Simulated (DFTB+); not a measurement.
**Geometry relaxation, with input and output: C₄H₂ (charge +1)**

System: C₄H₂, charge +1, multiplicity 2, SMILES C#C[C]=[CH+].
Method: DFTB2, R-SCC (DFTB+ 25.1).

The geometry comes from this level: GFN2-xTB.

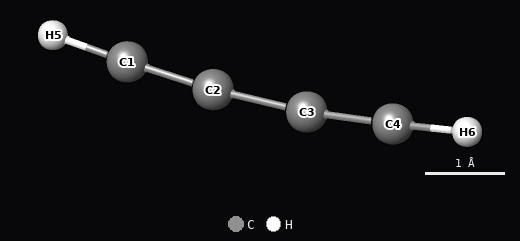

Figure 1. The input geometry (ball-and-stick view, seen at a tilt; atoms are numbered from 1 in the order of the input).

Input (dftb_in.hsd)
```
Geometry {
  TypeNames {
    "C" "H"
  }
  TypesAndCoordinates [Angstrom] {
    1 1.819810 -0.389410 -0.346970
    1 0.639370 -0.067610 -0.212330
    1 -0.643770 0.212280 0.021650
    1 -1.821170 0.395140 0.330330
    2 2.840800 -0.682740 -0.418180
    2 -2.835040 0.532340 0.625480
  }
}
Driver = GeometryOptimisation {
  Optimiser = Rational {}
  MaxSteps = 200
  Convergence {
    GradElem = 0.003
  }
  AppendGeometries = Yes
}
Hamiltonian = DFTB {
  SCC = Yes
  SlaterKosterFiles = Type2FileNames {
    Prefix = "slakos/"
    Separator = ""
    Suffix = ".spl"
    LowerCaseTypeName = Yes
  }
  MaxAngularMomentum {
    C = "p"
    H = "s"
  }
  Charge = 1
  SCCTolerance = 1e-08
  Filling = Fermi {
    Temperature [K] = 300
  }
  SpinPolarisation = Colinear {
    UnpairedElectrons = 1
  }
  SpinConstants {
    ShellResolvedSpin = No
    C = 0.0
    H = 0.0
  }
}
Analysis {
  PrintForces = Yes
}
Options {
  WriteResultsTag = Yes
}
ParserOptions {
  ParserVersion = 14
}
```

Hardware: 1 thread of Intel Xeon @ 2.50GHz (Skylake/Cascade Lake), 189 GiB of memory available, shared host.

Launched with:
```bash
dftb+ > dftb.out
```

Log
```
|  DFTB+ development version (commit: a23bfb2)

Reading input file 'dftb_in.hsd'
Parser version: 14

--------------------------------------------------------------------------------
Reading SK-files:
./slakos/cc.spl
./slakos/ch.spl
./slakos/hh.spl
Done.

Processed input in HSD format written to 'dftb_pin.hsd'

Starting initialization...
--------------------------------------------------------------------------------
WARNING!
-> Dipole printed for a charged system : origin dependent quantity
OpenMP threads:              1
Chosen random seed:          2265726
Current stacksize:           unlimited
Mode:                        Geometry optimisation relaxation
Self consistent charges:     Yes
SCC-tolerance:                 0.100000E-07
Max. scc iterations:                    100
Shell resolved Hubbard:      No
Spin polarisation:           Yes
Nr. of up electrons:             9.000000
Nr. of down electrons:           8.000000
Periodic boundaries:         No
Electronic solver:           Relatively robust
Mixer:                       Broyden mixer
Mixing parameter:                  0.200000
Nr. of chrg. vec. in memory:            100
Max. SCC-cycles:                        100
Max. nr. of geometry steps:             200
Electronic temperature:              0.950045E-03 H      0.258520E-01 eV
Initial charges:             Set automatically (system chrg:   0.100E+01)
Included shells:             C:  s, p
                             H:  s
Spin coupling constants:     C   1(s)-1(s):   0.000000E+00
                             C   1(s)-2(p):   0.000000E+00
                             C   2(p)-1(s):   0.000000E+00
                             C   2(p)-2(p):   0.000000E+00
                             H   1(s)-1(s):   0.000000E+00
Extra options:
                             Mulliken analysis
                             Force calculation
Force type                   original

--------------------------------------------------------------------------------

***  Geometry step: 0

 iSCC Total electronic   Diff electronic      SCC error
    1   -0.75021304E+01    0.00000000E+00    0.51716602E+00
    2   -0.74740326E+01   -0.75021304E+01    0.25629597E+00
    3   -0.75120017E+01    0.28097795E-01    0.11727233E+00
    4   -0.75226914E+01   -0.37969132E-01    0.14929988E-01
    5   -0.75227430E+01   -0.10689677E-01    0.40373149E-02
    6   -0.75227501E+01   -0.51642853E-04    0.26103777E-03
    7   -0.75227501E+01   -0.70950876E-05    0.19431914E-03
    8   -0.75227501E+01   -0.68017236E-08    0.13121940E-05
    9   -0.75227501E+01   -0.38435823E-08    0.55442082E-06
   10   -0.75227501E+01   -0.59774408E-12    0.24186302E-06
   11   -0.75227501E+01   -0.14122037E-12    0.11857090E-07
   12   -0.75227501E+01    0.60396133E-13    0.19574720E-09

Total Energy:                       -7.0899355656 H         -192.9270 eV
Extrapolated to 0K:                 -7.0905936314 H         -192.9449 eV
Total Mermin free energy:           -7.0912516973 H         -192.9628 eV
Force related energy:               -7.0912516973 H         -192.9628 eV

total energy  -7.0912517E+00 H       energy change -7.0912517E+00 H
gradient norm  3.5534458E-02 H/a0    max. gradient  1.6730281E-02 H/a0
step length    0.0000000E+00 a0      max. step      0.0000000E+00 a0

--------------------------------------------------------------------------------

***  Geometry step: 1

 iSCC Total electronic   Diff electronic      SCC error
    1   -0.75090418E+01    0.00000000E+00    0.15702261E-02
    2   -0.75090419E+01    0.13708324E-01    0.12425980E-02
    3   -0.75090419E+01   -0.10416674E-06    0.40899225E-03
    4   -0.75090419E+01    0.16171144E-07    0.44387259E-04
    5   -0.75090419E+01   -0.44845883E-07    0.12868255E-04
    6   -0.75090419E+01   -0.11991910E-08    0.10676543E-05
    7   -0.75090419E+01   -0.36559200E-10    0.69540046E-06
    8   -0.75090419E+01   -0.21227464E-12    0.26107395E-08

Total Energy:                       -7.0909951070 H         -192.9558 eV
Extrapolated to 0K:                 -7.0916532016 H         -192.9737 eV
Total Mermin free energy:           -7.0923112963 H         -192.9916 eV
Force related energy:               -7.0923112963 H         -192.9916 eV

total energy  -7.0923113E+00 H       energy change -1.0595990E-03 H
gradient norm  2.7771457E-02 H/a0    max. gradient  1.6579234E-02 H/a0
step length    3.5534458E-02 a0      max. step      1.6730281E-02 a0

--------------------------------------------------------------------------------

***  Geometry step: 2

 iSCC Total electronic   Diff electronic      SCC error
    1   -0.74793711E+01    0.00000000E+00    0.90083829E-02
    2   -0.74793716E+01    0.29670848E-01    0.69105571E-02
    3   -0.74793719E+01   -0.48780281E-06    0.86578300E-03
    4   -0.74793719E+01   -0.32142439E-06    0.42445272E-03
    5   -0.74793719E+01   -0.46836944E-07    0.76126105E-04
    6   -0.74793720E+01   -0.11322007E-07    0.52361919E-05
    7   -0.74793720E+01   -0.27338478E-08    0.17711042E-05
    8   -0.74793720E+01   -0.11830537E-10    0.21006477E-07
    9   -0.74793720E+01   -0.59152683E-12    0.12452153E-08

Total Energy:                       -7.0924441348 H         -192.9952 eV
Extrapolated to 0K:                 -7.0931022974 H         -193.0131 eV
Total Mermin free energy:           -7.0937604600 H         -193.0310 eV
Force related energy:               -7.0937604600 H         -193.0310 eV

total energy  -7.0937605E+00 H       energy change -1.4491637E-03 H
gradient norm  3.9291409E-02 H/a0    max. gradient  2.5519525E-02 H/a0
step length    1.3166471E-01 a0      max. step      7.4102860E-02 a0

--------------------------------------------------------------------------------

***  Geometry step: 3

 iSCC Total electronic   Diff electronic      SCC error
    1   -0.74609435E+01    0.00000000E+00    0.70339635E-02
    2   -0.74609469E+01    0.18428462E-01    0.48120914E-02
    3   -0.74609476E+01   -0.34106774E-05    0.15085442E-02
    4   -0.74609478E+01   -0.66055485E-06    0.18650292E-03
    5   -0.74609478E+01   -0.24046631E-06    0.55099774E-04
    6   -0.74609478E+01   -0.86290965E-08    0.71938128E-05
    7   -0.74609478E+01   -0.76247186E-09    0.20773658E-05
    8   -0.74609478E+01   -0.10388135E-10    0.16540391E-07
    9   -0.74609478E+01   -0.64126482E-12    0.42943183E-08

Total Energy:                       -7.0926972531 H         -193.0021 eV
Extrapolated to 0K:                 -7.0933554501 H         -193.0200 eV
Total Mermin free energy:           -7.0940136470 H         -193.0379 eV
Force related energy:               -7.0940136470 H         -193.0379 eV

total energy  -7.0940136E+00 H       energy change -2.5318696E-04 H
gradient norm  2.3010821E-02 H/a0    max. gradient  1.1177725E-02 H/a0
step length    3.6475877E-02 a0      max. step      1.7461514E-02 a0

--------------------------------------------------------------------------------

***  Geometry step: 4

 iSCC Total electronic   Diff electronic      SCC error
    1   -0.74702571E+01    0.00000000E+00    0.23530787E-02
    2   -0.74702575E+01   -0.93092943E-02    0.16063903E-02
    3   -0.74702575E+01   -0.36058579E-06    0.62664153E-03
    4   -0.74702576E+01   -0.69589156E-07    0.65106027E-04
    5   -0.74702576E+01   -0.25683291E-07    0.14759566E-04
    6   -0.74702576E+01   -0.11891617E-08    0.97565796E-06
    7   -0.74702576E+01   -0.53736571E-10    0.66606421E-06
    8   -0.74702576E+01   -0.15631940E-12    0.57755023E-08

Total Energy:                       -7.0928283433 H         -193.0057 eV
Extrapolated to 0K:                 -7.0934865297 H         -193.0236 eV
Total Mermin free energy:           -7.0941447162 H         -193.0415 eV
Force related energy:               -7.0941447162 H         -193.0415 eV

total energy  -7.0941447E+00 H       energy change -1.3106917E-04 H
gradient norm  3.5954853E-03 H/a0    max. gradient  1.5000058E-03 H/a0
step length    1.8207448E-02 a0      max. step      8.7531026E-03 a0

Geometry converged

--------------------------------------------------------------------------------
--------------------------------------------------------------------------------
SCC                                    +       0.10 ( 89.6%)       1.17 ( 94.7%)
Post-SCC processing                    +       0.01 (  8.2%)       0.06 (  5.2%)
--------------------------------------------------------------------------------
Missing                                +       0.00 (  2.2%)       0.00 (  0.1%)
Total                                  =       0.11 (100.0%)       1.23 (100.0%)
--------------------------------------------------------------------------------
```

File detailed.out
```
Fermi distribution function

Geometry optimization step: 4

********************************************************************************
 iSCC Total electronic   Diff electronic      SCC error
    8   -0.74702576E+01   -0.15631940E-12    0.57755023E-08
********************************************************************************

 Total charge:     1.00000000

 Atomic gross charges (e)
 Atom           Charge
    1       0.09575127
    2       0.14963441
    3       0.14965505
    4       0.09592683
    5       0.25452249
    6       0.25450995

Nr. of electrons (up):      9.00000000
Atom populations (up)
 Atom       Population
    1       2.12283911
    2       2.00437901
    3       2.00444774
    4       2.12283591
    5       0.37274412
    6       0.37275411

l-shell populations (up)
 Atom Sh.   l       Population
    1   1   0       0.65341146
    1   2   1       1.46942765
    2   1   0       0.58429504
    2   2   1       1.42008397
    3   1   0       0.58438587
    3   2   1       1.42006187
    4   1   0       0.65345873
    4   2   1       1.46937718
    5   1   0       0.37274412
    6   1   0       0.37275411

Orbital populations (up)
 Atom Sh.   l   m       Population  Label
    1   1   0   0       0.65341146  s
    1   2   1  -1       0.49754799  p_y
    1   2   1   0       0.50187024  p_z
    1   2   1   1       0.47000942  p_x
    2   1   0   0       0.58429504  s
    2   2   1  -1       0.49429067  p_y
    2   2   1   0       0.49676582  p_z
    2   2   1   1       0.42902748  p_x
    3   1   0   0       0.58438587  s
    3   2   1  -1       0.49596791  p_y
    3   2   1   0       0.49520353  p_z
    3   2   1   1       0.42889044  p_x
    4   1   0   0       0.65345873  s
    4   2   1  -1       0.50167271  p_y
    4   2   1   0       0.49698303  p_z
    4   2   1   1       0.47072144  p_x
    5   1   0   0       0.37274412  s
    6   1   0   0       0.37275411  s

Nr. of electrons (down):      8.00000000
Atom populations (down)
 Atom       Population
    1       1.78140962
    2       1.84598659
    3       1.84589721
    4       1.78123726
    5       0.37273338
    6       0.37273594

l-shell populations (down)
 Atom Sh.   l       Population
    1   1   0       0.65340661
    1   2   1       1.12800301
    2   1   0       0.58426513
    2   2   1       1.26172145
    3   1   0       0.58434247
    3   2   1       1.26155474
    4   1   0       0.65345871
    4   2   1       1.12777855
    5   1   0       0.37273338
    6   1   0       0.37273594

Orbital populations (down)
 Atom Sh.   l   m       Population  Label
    1   1   0   0       0.65340661  s
    1   2   1  -1       0.34174678  p_y
    1   2   1   0       0.33030051  p_z
    1   2   1   1       0.45595572  p_x
    2   1   0   0       0.58426513  s
    2   2   1  -1       0.42004086  p_y
    2   2   1   0       0.41855837  p_z
    2   2   1   1       0.42312222  p_x
    3   1   0   0       0.58434247  s
    3   2   1  -1       0.41997761  p_y
    3   2   1   0       0.41869949  p_z
    3   2   1   1       0.42287764  p_x
    4   1   0   0       0.65345871  s
    4   2   1  -1       0.33475589  p_y
    4   2   1   0       0.33811019  p_z
    4   2   1   1       0.45491247  p_x
    5   1   0   0       0.37273338  s
    6   1   0   0       0.37273594  s

Spin  up
Fermi level:                        -0.4236935380 H          -11.5293 eV
Band energy:                        -6.1636224386 H         -167.7207 eV
TS:                                  0.0000000000 H            0.0000 eV
Band free energy (E-TS):            -6.1636224386 H         -167.7207 eV
Extrapolated E(0K):                 -6.1636224386 H         -167.7207 eV
Input / Output electrons (up):      9.0000000000      9.0000000000

Spin  down
Fermi level:                        -0.5175794515 H          -14.0841 eV
Band energy:                        -5.6460443244 H         -153.6367 eV
TS:                                  0.0013163729 H            0.0358 eV
Band free energy (E-TS):            -5.6473606973 H         -153.6725 eV
Extrapolated E(0K):                 -5.6467025109 H         -153.6546 eV
Input / Output electrons (down):      8.0000000000      8.0000000000

Energy H0:                          -7.5925305597 H         -206.6033 eV
Energy SCC:                          0.1222729973 H            3.3272 eV
Energy SPIN:                         0.0000000000 H            0.0000 eV
Total Electronic energy:            -7.4702575624 H         -203.2761 eV
Repulsive energy:                    0.3774292191 H           10.2704 eV
Total energy:                       -7.0928283433 H         -193.0057 eV
Extrapolated to 0:                  -7.0934865297 H         -193.0236 eV
Total Mermin free energy:           -7.0941447162 H         -193.0415 eV
Force related energy:               -7.0941447162 H         -193.0415 eV

Non-constrained calculation

SCC converged

Full geometry written in geo_end.{xyz|gen}

Total Forces
    1     -0.000741899947      0.000384332245      0.000420119842
    2      0.000077893351     -0.000767704593      0.000920689993
    3     -0.000568293493     -0.001018402451      0.001390188913
    4      0.001500005782     -0.000172698649     -0.000406870633
    5      0.000472489667      0.000585530147     -0.001360673419
    6     -0.000740195360      0.000988943301     -0.000963454697

Maximal derivative component:        0.150001E-02 au

Warning: dipole moment is not defined absolutely!
Dipole moment:    0.00073090   -0.03050073    0.04284076 au
Dipole moment:    0.00185777   -0.07752514    0.10889036 Debye

Geometry converged
```

Trajectory as extended XYZ (Å, eV, eV/Å), 5 frames, from step=0 to step=4
```
6
Properties=species:S:1:pos:R:3 step=0 energy=-192.96279
C     1.8198   -0.3894   -0.3470
C     0.6394   -0.0676   -0.2123
C    -0.6438    0.2123    0.0216
C    -1.8212    0.3951    0.3303
H     2.8408   -0.6827   -0.4182
H    -2.8350    0.5323    0.6255
6
Properties=species:S:1:pos:R:3 step=1 energy=-192.99162
C     1.8285   -0.3916   -0.3481
C     0.6426   -0.0678   -0.2137
C    -0.6470    0.2134    0.0216
C    -1.8300    0.3968    0.3324
H     2.8495   -0.6848   -0.4196
H    -2.8437    0.5340    0.6273
6
Properties=species:S:1:pos:R:3 step=2 energy=-193.03106
C     1.8490   -0.3961   -0.3510
C     0.6596   -0.0698   -0.2189
C    -0.6644    0.2178    0.0234
C    -1.8500    0.4009    0.3365
H     2.8887   -0.6944   -0.4258
H    -2.8829    0.5416    0.6357
6
Properties=species:S:1:pos:R:3 step=3 energy=-193.03795
C     1.8543   -0.3972   -0.3515
C     0.6522   -0.0681   -0.2178
C    -0.6567    0.2159    0.0221
C    -1.8556    0.4020    0.3377
H     2.8979   -0.6963   -0.4277
H    -2.8921    0.5437    0.6373
6
Properties=species:S:1:pos:R:3 step=4 energy=-193.04151
C     1.8499   -0.3961   -0.3508
C     0.6533   -0.0689   -0.2173
C    -0.6577    0.2155    0.0230
C    -1.8513    0.4013    0.3367
H     2.8933   -0.6949   -0.4275
H    -2.8875    0.5431    0.6359
```

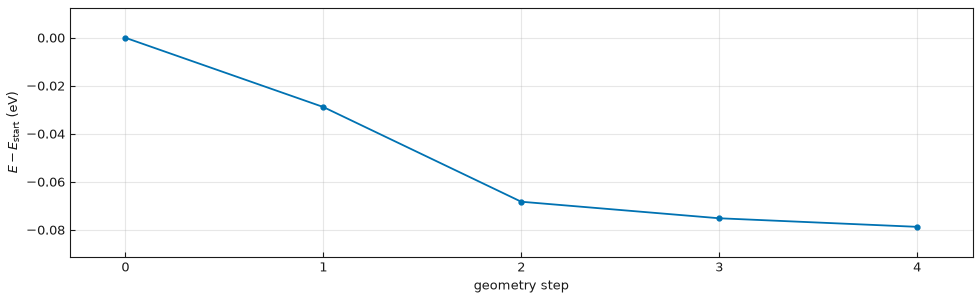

Figure 2. Progress of the relaxation, step by step (steps are counted from 0).

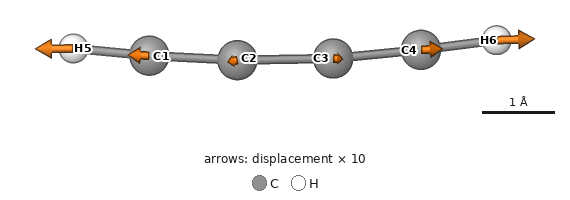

Figure 3. The starting structure with the displacements as orange arrows, magnified 10 times (ball-and-stick view, seen at a tilt). The two geometries are laid on each other by the best rigid fit. The largest moves after the best rigid fit, 0.055 Å, are those of H5 and H6. Largest moves by element: H 0.055 Å, C 0.031 Å. Among the contacts that change: C2–C3 1.334 → 1.363 Å, C1–H5 1.065 → 1.088 Å, C1–C2 1.231 → 1.248 Å. Over 4 geometry steps the energy falls by 0.079 eV. (Atoms are counted from 1 in the order of the input.)

Summary

- outcome: converged
- total energy: −7.094145 hartree
- basis functions: 18
- largest force: 0.093 eV/Å
- wall time: 1.3 s
- peak memory: 0.07 GiB

Remarks

Settings noted for this run: gtol. These settings are looser than, or depart from, a standard set-up, so the numbers are not reference values for this system. Also noted for this run: no spin polarisation.
